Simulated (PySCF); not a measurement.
**C3H6O3 (dimethyl carbonate): levels of theory compared**

We compute a comparison of 6 runs (HF/STO-3G, HF/6-31+G*, B3LYP/6-31G*, PBE0/def2-SVP, B2PLYP/6-31+G*, CCSD/def2-SVP) of C3H6O3 (dimethyl carbonate). The job is set up through a Python script.

The calculation is run with PySCF 2.14.0.

## Step 1: The molecule

C3H6O3 has 12 atoms, charge 0, and is taken as a singlet. As SMILES, `COC(=O)OC`. The coordinates come from a PBE0-D4/def2-TZVP relaxation. This is one conformer, not always the lowest.

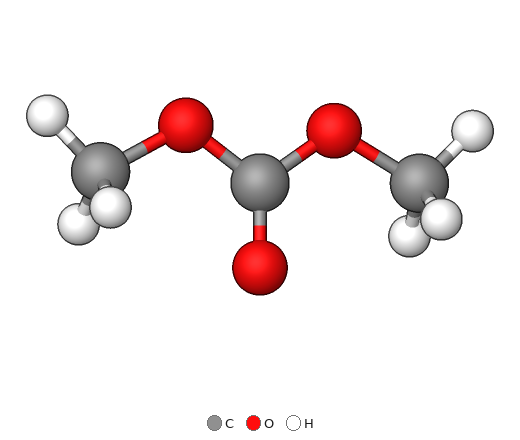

The structure, seen from a chosen angle (carbon grey, oxygen red, hydrogen white).

## Step 2: Energy and gradient at HF/STO-3G (run 1)

File job.py:

```python
# COC(=O)OC
from pyscf import gto

system = gto.M(
    atom='''
C     -1.017900    -1.005500     1.821400
O     -0.135100    -0.006600     1.323700
C      0.006200    -0.004900     0.002600
O     -0.534800    -0.753800    -0.765600
O      0.849900     0.969100    -0.321400
C      1.100600     1.093000    -1.716600
H     -0.659600    -2.001700     1.559100
H     -2.021000    -0.870500     1.414600
H     -1.026200    -0.877500     2.901400
H      1.798600     1.921000    -1.816600
H      0.177200     1.306400    -2.256500
H      1.539200     0.175900    -2.112100
''',
    verbose=4,
    basis='sto-3g',
    charge=0,
    max_memory=1860,
)

hf = system.RHF()
hf.conv_tol = 1e-10
hf.kernel()
if not hf.converged:
    hf = hf.newton().run(hf.mo_coeff, hf.mo_occ)

energy = hf.e_tot
print(f'total energy: {energy:.8f} hartree')
grad = hf.nuc_grad_method().kernel()
hf.analyze()
```

On the command line:

```console
$ OMP_NUM_THREADS=1 python job.py
```

Log:

```text
PySCF version 2.14.0

[... 67 lines left out ...]
total energy: -337.23158078 hartree
[... 17 lines left out ...]
DFT Exchange-Correlation Energy =      -42.731307005036001
[... 7 lines left out ...]
MO #6   energy= -11.1156305919363  occ= 2
[... 5 lines left out ...]
MO #12  energy= -0.718060015528626 occ= 2
[... 5 lines left out ...]
MO #18  energy= -0.526134541762831 occ= 2
[... 5 lines left out ...]
MO #24  energy= -0.333971932948163 occ= 2
[... 5 lines left out ...]
MO #30  energy= 0.683939848899487  occ= 0
[... 5 lines left out ...]
MO #36  energy= 1.06024575250937   occ= 0
[... 51 lines left out ...]
Dipole moment(X, Y, Z, Debye): -0.05907, -0.08157, -0.08302
```

Run time: 6.6 s. Hardware: 1 thread of Intel Xeon at 2.50GHz (Skylake/Cascade Lake), shared host; peak memory 0.12 GiB.

## Step 3: Energy and forces at HF/6-31+G(d) (spherical functions) (run 2)

File calc.py:

```python
from pyscf import gto

mol = gto.Mole()
mol.atom = '''
C     -1.923552    -1.900120     3.441947
O     -0.255302    -0.012472     2.501430
C      0.011716    -0.009260     0.004913
O     -1.010626    -1.424476    -1.446774
O      1.606078     1.831334    -0.607358
C      2.079833     2.065471    -3.243904
H     -1.246463    -3.782665     2.946272
H     -3.819136    -1.645007     2.673207
H     -1.939237    -1.658235     5.482851
H      3.398861     3.630164    -3.432876
H      0.334859     2.468738    -4.264167
H      2.908666     0.332403    -3.991291
'''
mol.verbose = 4
mol.unit = 'bohr'
mol.charge = 0
mol.max_memory = 1860
mol.basis = '6-31+g*'
mol.build()

mf = mol.RHF()
mf.conv_tol = 1e-10
mf.kernel()
if not mf.converged:
    mf = mf.newton().run(mf.mo_coeff, mf.mo_occ)

e_tot = mf.e_tot
print('E(%s) = %.9f' % ('HF', e_tot))
grad = mf.nuc_grad_method().kernel()
dip = mf.dip_moment()
pop, q = mf.mulliken_pop()
```

On the command line:

```console
$ OMP_NUM_THREADS=1 python calc.py
```

Log:

```text
PySCF version 2.14.0

[... 70 lines left out ...]
converged SCF energy = -341.705364844633
[... 12 lines left out ...]
Dipole moment(X, Y, Z, Debye):  0.13524,  0.18741,  0.19304
[... 133 lines left out ...]
charge of   11H =      0.21231
```

Wall time 56 s (1 thread of Intel Xeon at 2.50GHz (Skylake/Cascade Lake), shared host); peak memory 0.32 GiB.

Runs 3 to 5 aren't shown in full; the table further down has their settings and results.

## Step 4: The energy at CCSD/def2-SVP (run 6)

File run.py:

```python
# COC(=O)OC
from pyscf import gto, cc

mol = gto.M(
    atom='''
C     -1.923552    -1.900120     3.441947
O     -0.255302    -0.012472     2.501430
C      0.011716    -0.009260     0.004913
O     -1.010626    -1.424476    -1.446774
O      1.606078     1.831334    -0.607358
C      2.079833     2.065471    -3.243904
H     -1.246463    -3.782665     2.946272
H     -3.819136    -1.645007     2.673207
H     -1.939237    -1.658235     5.482851
H      3.398861     3.630164    -3.432876
H      0.334859     2.468738    -4.264167
H      2.908666     0.332403    -3.991291
''',
    max_memory=1860,
    charge=0,
    verbose=4,
    basis='def2-svp',
    unit='bohr',
)

mf = mol.RHF()
mf.conv_tol = 1e-10
mf.kernel()
if not mf.converged:
    mf = mf.newton().run(mf.mo_coeff, mf.mo_occ)

mycc = cc.CCSD(mf, frozen=6)
mycc.kernel()
etot = mycc.e_tot
print('E = %.10f Eh' % etot)
mf.analyze()
```

On the command line:

```console
$ OMP_NUM_THREADS=1 python run.py
```

Log:

```text
PySCF version 2.14.0

[... 95 lines left out ...]
CCSD converged
[... 19 lines left out ...]
MO #9   energy= -1.35374896570032  occ= 2
[... 14 lines left out ...]
MO #24  energy= -0.472925687938182 occ= 2
[... 14 lines left out ...]
MO #39  energy= 0.627540600860448  occ= 0
[... 14 lines left out ...]
MO #54  energy= 1.02184105178706   occ= 0
[... 14 lines left out ...]
MO #69  energy= 1.77968116440198   occ= 0
[... 14 lines left out ...]
MO #84  energy= 2.21509552909452   occ= 0
[... 14 lines left out ...]
MO #99  energy= 3.10653846928621   occ= 0
[... 14 lines left out ...]
MO #114 energy= 4.19854240818083   occ= 0
[... 129 lines left out ...]
Dipole moment(X, Y, Z, Debye):  0.09398,  0.13026,  0.13445
```

Wall time 89 s (1 thread of Intel Xeon at 2.50GHz (Skylake/Cascade Lake), shared host); peak memory 1.2 GiB.

## Step 5: Overview of the runs

```
run                                 level  integration grid      task  energy (Eh)  dipole moment (D) of the reference  HOMO energy (eV)  LUMO energy (eV)  wall time
  1                             HF/STO-3G                 –  gradient  -337.231581                                0.13             -9.09              9.24      6.6 s
  2      HF/6-31+G* (spherical functions)                 –  gradient  -341.705365                                0.30            -12.94              2.11       56 s
  3    B3LYP/6-31G* (spherical functions)                 5  gradient  -343.601384                                0.34             -7.73              1.29    1.7 min
  4                         PBE0/def2-SVP                 5  gradient  -342.977021                                0.26             -8.27              1.39    1.8 min
  5  B2PLYP/6-31+G* (spherical functions)                 5    energy  -343.278407                                0.29            -10.19              1.00       75 s
  6                         CCSD/def2-SVP                 –    energy  -342.429821                                0.21            -12.87              5.11       89 s
```

## Step 6: Results

| quantity | value |
| --- | --- |
| run 6: total energy | -342.42982 Eh |
| run 6: dipole moment (Hartree–Fock density) | 0.21 D |
| run 6: HOMO energy (Hartree–Fock orbitals) | -12.87 eV |
| run 6: LUMO energy (Hartree–Fock orbitals) | 5.11 eV |
| run 6: HOMO–LUMO gap (Hartree–Fock orbitals) | 17.98 eV |
| run 6: correlation energy (6 core orbitals frozen) | -990.7 mEh |
| run 6: T1 diagnostic | 0.013 |

Over runs 1, 2, 3, 4, 5 the dipole moment (its size) runs from 0.13 D (HF/STO-3G) to 0.34 D (B3LYP/6-31G*). The two ends differ in method and basis. The two dipoles point in opposite directions. Over runs 1, 2, 3, 4, 5 the HOMO–LUMO gap runs from 9.02 eV (B3LYP/6-31G*) to 18.32 eV (HF/STO-3G). Totals of different functionals can't be ranked against each other. In run 1 the basis is minimal, so the values are rough. All runs together took 7.3 min, the longest 1.8 min.
